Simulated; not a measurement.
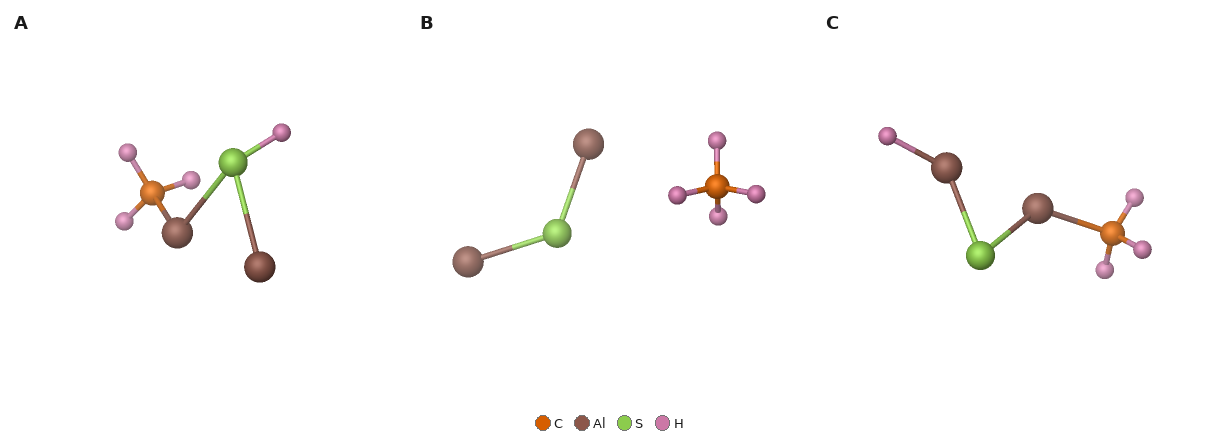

3 stationary structures of one formula. Geometries: PBE0-D4/def2-TZVP. Electronic energies: RHF-CCSD(T) (frozen core)/def2-TZVPP, without zero-point energy. No frequency run is at hand to confirm each as a minimum. Each is one conformer, not always the lowest.

### Which is lowest in energy, and by how much?

C is lowest; B lies 14.1 kJ/mol above it, A lies 141.5 kJ/mol above it (C1).

Time and hardware: 3 timed runs behind this (CCSD(T)/def2-TZVPP; inputs of 8 atoms) took 70 to 75 s of wall time each, on 2 threads of Arm Neoverse V1. The hosts were shared, so the times are rough. The program was a development build.
